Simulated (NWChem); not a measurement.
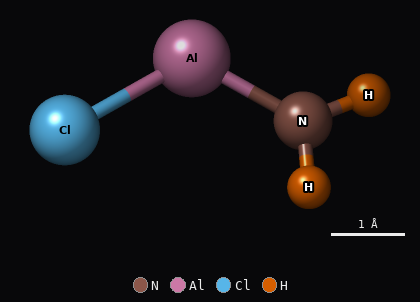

The input geometry (ball-and-stick view, seen at a tilt). Sticks mark near contacts. Bond lengths as drawn: Al–Cl 2.12 Å, Al–N 1.76 Å and H–N 1.01 Å.

# Run report: AlNH2Cl, excited-state calculation (part 1 of 4)

System: AlNH2Cl, multiplicity 2, SMILES [NH2][Al][Cl].
Method: EOM-CCSD/pc-1, UHF (NWChem 7.3.0).

The geometry comes from this level: PBE0-D4/def2-TZVP.

**Input**
```
start nw
title "AlClH2N"
memory total 2200 mb

geometry
   zmatrix
     N
     Al 1 r2
     Cl 2 r3 1 a3
     H 1 r4 2 a4 3 d4
     H 1 r5 4 a5 2 d5
   variables
     r2 1.764931
     r3 2.116054
     a3 116.66369
     r4 1.006777
     a4 124.89908
     d4 179.97292
     r5 1.008829
     a5 110.96273
     d5 179.98219
   end
end

basis spherical bse
   * library pc-1
end

scf
   doublet
   uhf
   maxiter 60
end

tce
   scf
   ccsd
   freeze core 11
   maxiter 100
   nroots 2
end

task tce energy
```

Run as:
```bash
nwchem nw.nw > nw.out
```

**What the program printed**
```
Northwest Computational Chemistry Package (NWChem) 7.3.0
             --------------------------------------------------------

           Job information
           ---------------

    nwchem branch   = 7.3.0
    use scalapack   = T
    input           = nw.nw
    prefix          = nw.
    data base       = ./nw.db
    status          = startup
    nproc           =        1

           Memory information
           ------------------

    heap     =     72089594 doubles =      550.0 Mbytes
    stack    =     72089599 doubles =      550.0 Mbytes
    global   =    144179200 doubles =     1100.0 Mbytes (distinct from heap & stack)
    total    =    288358393 doubles =     2200.0 Mbytes
    verify   = yes
    hardfail = no

           Directory information
           ---------------------

  0 permanent = .
  0 scratch   = .

                                NWChem Input Module
                                -------------------

                                      AlClH2N
                                      -------

 Scaling coordinates for geometry "geometry" by  1.889725989
 (inverse scale =  0.529177249)

 CS  symmetry detected

                             Geometry "geometry" -> ""
                             -------------------------

 Output coordinates in angstroms (scale by  1.889725989 to convert to a.u.)

  No.       Tag          Charge          X              Y              Z
 ---- ---------------- ---------- -------------- -------------- --------------
    1 N                    7.0000     0.52927958     1.85343879     0.00000000
    2 Al                  13.0000    -0.63473006     0.52676513     0.00000000
    3 Cl                  17.0000     0.16045452    -1.43419535     0.00000000
    4 H                    1.0000     0.28848905     2.83099682     0.00000000
    5 H                    1.0000     1.53031790     1.72830593     0.00000000

      Atomic Mass
      -----------

      N                 14.003070
      Al                26.981540
      Cl                34.968850
      H                  1.007825

 Effective nuclear repulsion energy (a.u.)     119.5241797955

            Nuclear Dipole moment (a.u.)
            ----------------------------
        X                 Y               Z
 ---------------- ---------------- ----------------
     0.0000000000     0.0000000000     0.0000000000

      Symmetry information
      --------------------

 Group name             Cs
 Group number              2
 Group order               2
 No. of unique centers     5

      Symmetry unique atoms

     1    2    3    4    5

                                Z-matrix (user)
                                --------

 Units are Angstrom for bonds and degrees for angles

      Type          Name      I     J     K     L     M      Value
      ----------- --------  ----- ----- ----- ----- ----- ----------
    1 Stretch      r2          2     1                       1.76493
    2 Stretch      r3          3     2                       2.11605
    3 Bend         a3          3     2     1               116.66369
    4 Stretch      r4          4     1                       1.00678
    5 Bend         a4          4     1     2               124.89908
    6 Torsion      d4          4     1     2     3         180.00000
    7 Stretch      r5          5     1                       1.00883
    8 Bend         a5          5     1     4               110.96273
    9 Torsion      d5          5     1     4     2         180.00000

            XYZ format geometry
            -------------------
     5
 geometry
 N                     0.52927958     1.85343879     0.00000000
 Al                   -0.63473006     0.52676513     0.00000000
 Cl                    0.16045452    -1.43419535     0.00000000
 H                     0.28848905     2.83099682     0.00000000
 H                     1.53031790     1.72830593     0.00000000

 ==============================================================================
                                internuclear distances
 ------------------------------------------------------------------------------
       center one      |      center two      | atomic units |  angstroms
 ------------------------------------------------------------------------------
    2 Al               |   1 N                |     3.33524  |     1.76493
    3 Cl               |   2 Al               |     3.99876  |     2.11605
    4 H                |   1 N                |     1.90253  |     1.00678
    5 H                |   1 N                |     1.90641  |     1.00883
 ------------------------------------------------------------------------------
                         number of included internuclear distances:          4
 ==============================================================================

 ==============================================================================
                                 internuclear angles
 ------------------------------------------------------------------------------
        center 1       |       center 2       |       center 3       |  degrees
 ------------------------------------------------------------------------------
    2 Al               |   1 N                |   4 H                |   124.90
    2 Al               |   1 N                |   5 H                |   124.14
    4 H                |   1 N                |   5 H                |   110.96
    1 N                |   2 Al               |   3 Cl               |   116.66
 ------------------------------------------------------------------------------
                            number of included internuclear angles:          4
 ==============================================================================

 Summary of "ao basis" -> "" (spherical)
 ------------------------------------------------------------------------------
       Tag                 Description            Shells   Functions and Types
 ---------------- ------------------------------  ------  ---------------------
 *                            pc-1                    on all atoms

                      Basis "ao basis" -> "ao basis" (spherical)
                      -----
  [basis functions not shown]

 Summary of "ao basis" -> "ao basis" (spherical)
 ------------------------------------------------------------------------------
       Tag                 Description            Shells   Functions and Types
 ---------------- ------------------------------  ------  ---------------------
 N                            pc-1                   6       14   3s2p1d
 Al                           pc-1                   8       18   4s3p1d
 Cl                           pc-1                   8       18   4s3p1d
 H                            pc-1                   3        5   2s1p

                                 NWChem SCF Module
                                 -----------------

                                      AlClH2N

  ao basis        = "ao basis"
  functions       =    60
  atoms           =     5
  alpha electrons =    20
  beta  electrons =    19
  charge          =   0.00
  wavefunction    = UHF
  input vectors   = atomic
  output vectors  = ./nw.movecs
  use symmetry    = T
  symmetry adapt  = T

 Summary of "ao basis" -> "ao basis" (spherical)
 ------------------------------------------------------------------------------
       Tag                 Description            Shells   Functions and Types
 ---------------- ------------------------------  ------  ---------------------
 N                            pc-1                   6       14   3s2p1d
 Al                           pc-1                   8       18   4s3p1d
 Cl                           pc-1                   8       18   4s3p1d
 H                            pc-1                   3        5   2s1p

      Symmetry analysis of basis
      --------------------------

        a'         44
        a"         16

 Forming initial guess at       0.1s

      Superposition of Atomic Density Guess
      -------------------------------------

 Sum of atomic energies:        -756.59886885

      Non-variational initial energy
      ------------------------------

 Total energy =    -757.316526
 1-e energy   =   -1283.895419
 2-e energy   =     407.054713
 HOMO         =      -0.162990
 LUMO         =       0.035075

   Symmetry analysis of molecular orbitals - initial alpha
   -------------------------------------------------------

  Numbering of irreducible representations:

     1 a'          2 a"

  Orbital symmetries:

     1 a'          2 a'          3 a'          4 a'          5 a'
     6 a'          7 a"          8 a'          9 a'         10 a'
    11 a"         12 a'         13 a'         14 a'         15 a'
    16 a'         17 a"         18 a'         19 a"         20 a'
    21 a"         22 a'         23 a'         24 a'         25 a'
    26 a'         27 a"         28 a'         29 a'         30 a'

   Symmetry analysis of molecular orbitals - initial beta
   ------------------------------------------------------

  Numbering of irreducible representations:

     1 a'          2 a"

  Orbital symmetries:

     1 a'          2 a'          3 a'          4 a'          5 a'
     6 a'          7 a"          8 a'          9 a'         10 a'
    11 a"         12 a'         13 a'         14 a'         15 a'
    16 a'         17 a"         18 a'         19 a"         20 a'
    21 a"         22 a'         23 a'         24 a'         25 a'
    26 a'         27 a"         28 a'         29 a'         30 a'

 Starting SCF solution at       0.6s

 ----------------------------------------------
         Quadratically convergent UHF

 Convergence threshold     :          1.000E-04
 Maximum no. of iterations :           60
 Integral*density screening:          1.000E-07
 ----------------------------------------------

              iter       energy          gnorm     gmax       time
             ----- ------------------- --------- --------- --------
                 1     -757.0076264826  6.47D-01  1.17D-01      1.2
                 2     -757.0675010600  1.97D-01  6.15D-02      2.5
                 3     -757.0803574689  1.29D-02  4.15D-03      5.0
                 4     -757.0804238800  8.04D-05  2.96D-05      9.3

       Final UHF  results
       ------------------

         Total SCF energy =   -757.080423880007
      One electron energy =  -1286.560054203740
      Two electron energy =    409.955450528256
 Nuclear repulsion energy =    119.524179795477

                       Sz =      0.5000
                 Sz(Sz+1) =      0.7500
                      S^2 =      0.7528

        Time for solution =      8.7s

       Symmetry analysis of molecular orbitals - alpha
       -----------------------------------------------

  Numbering of irreducible representations:

     1 a'          2 a"

  Orbital symmetries:

     1 a'          2 a'          3 a'          4 a'          5 a'
     6 a'          7 a"          8 a'          9 a'         10 a"
    11 a'         12 a'         13 a'         14 a'         15 a'
    16 a'         17 a"         18 a'         19 a"         20 a'
    21 a"         22 a'         23 a'         24 a'         25 a'
    26 a'         27 a"         28 a'         29 a'         30 a'

       Symmetry analysis of molecular orbitals - beta
       ----------------------------------------------

  Numbering of irreducible representations:

     1 a'          2 a"

  Orbital symmetries:

     1 a'          2 a'          3 a'          4 a'          5 a'
     6 a"          7 a'          8 a'          9 a'         10 a"
    11 a'         12 a'         13 a'         14 a'         15 a'
    16 a'         17 a"         18 a'         19 a"         20 a'
    21 a"         22 a'         23 a'         24 a'         25 a'
    26 a"         27 a'         28 a'         29 a'         30 a'

          Final alpha eigenvalues
          -----------------------

              1
    1 -104.7690
    2  -58.4744
    3  -15.5277
    4  -10.5216
    5   -7.9940
    6   -7.9905
    7   -7.9904
    8   -4.9204
    9   -3.2397
   10   -3.2356
   11   -3.2349
   12   -1.1227
   13   -1.0703
   14   -0.6537
   15   -0.6171
   16   -0.5262
   17   -0.4616
   18   -0.4602
   19   -0.4091
   20   -0.3260
   21    0.0600
   22    0.1235
   23    0.1443
   24    0.2097
   25    0.2279
   26    0.3047
   27    0.3294
   28    0.3872
   29    0.4795
   30    0.5904

          Final beta eigenvalues
          ----------------------

              1
    1 -104.7679
    2  -58.4686
    3  -15.5253
    4  -10.5204
    5   -7.9907
    6   -7.9899
    7   -7.9890
    8   -4.9096
    9   -3.2311
   10   -3.2310
   11   -3.2248
   12   -1.1172
   13   -1.0616
   14   -0.6507
   15   -0.5940
   16   -0.5072
   17   -0.4600
   18   -0.4531
   19   -0.4119
   20    0.0284
   21    0.0966
   22    0.1510
   23    0.1549
   24    0.2223
   25    0.2308
   26    0.3531
   27    0.3556
   28    0.4062
   29    0.5092
   30    0.6096

                    UHF Final Alpha Molecular Orbital Analysis
                    ------------------------------------------

 Vector   10  Occ=1.000000D+00  E=-3.235613D+00  Symmetry=a"
              MO Center= -6.3D-01,  5.3D-01,  5.1D-17, r^2= 1.3D-01
   Bfn.  Coefficient  Atom+Function         Bfn.  Coefficient  Atom+Function
  ----- ------------  ---------------      ----- ------------  ---------------
    21      0.996692  2 Al pz

 Vector   11  Occ=1.000000D+00  E=-3.234906D+00  Symmetry=a'
              MO Center= -6.3D-01,  5.3D-01,  8.1D-18, r^2= 1.3D-01
   Bfn.  Coefficient  Atom+Function         Bfn.  Coefficient  Atom+Function
  ----- ------------  ---------------      ----- ------------  ---------------
    20      0.982423  2 Al py                19      0.169966  2 Al px

 Vector   12  Occ=1.000000D+00  E=-1.122674D+00  Symmetry=a'
              MO Center=  5.8D-01,  1.9D+00,  1.7D-16, r^2= 8.8D-01
   Bfn.  Coefficient  Atom+Function         Bfn.  Coefficient  Atom+Function
  ----- ------------  ---------------      ----- ------------  ---------------
     3      0.408817  1 N  s                  2      0.381072  1 N  s
     1     -0.198624  1 N  s                 51      0.194190  4 H  s
    56      0.192567  5 H  s

 Vector   13  Occ=1.000000D+00  E=-1.070274D+00  Symmetry=a'
              MO Center=  1.2D-01, -1.3D+00,  2.4D-16, r^2= 1.0D+00
   Bfn.  Coefficient  Atom+Function         Bfn.  Coefficient  Atom+Function
  ----- ------------  ---------------      ----- ------------  ---------------
    36      0.578306  3 Cl s                 35      0.443327  3 Cl s
    34     -0.262901  3 Cl s

 Vector   14  Occ=1.000000D+00  E=-6.537448D-01  Symmetry=a'
              MO Center=  6.7D-01,  2.0D+00,  3.6D-18, r^2= 1.1D+00
   Bfn.  Coefficient  Atom+Function         Bfn.  Coefficient  Atom+Function
  ----- ------------  ---------------      ----- ------------  ---------------
     4      0.344021  1 N  px                56      0.323372  5 H  s
    51     -0.318902  4 H  s                  5     -0.299404  1 N  py
     7      0.190418  1 N  px                 8     -0.162146  1 N  py
```

Run time: the NWChem run behind this (5 atoms in its input) took 35 s of wall time on one thread of AMD EPYC 7B13 (Zen 3). The host was shared with other jobs, which can slow a run.
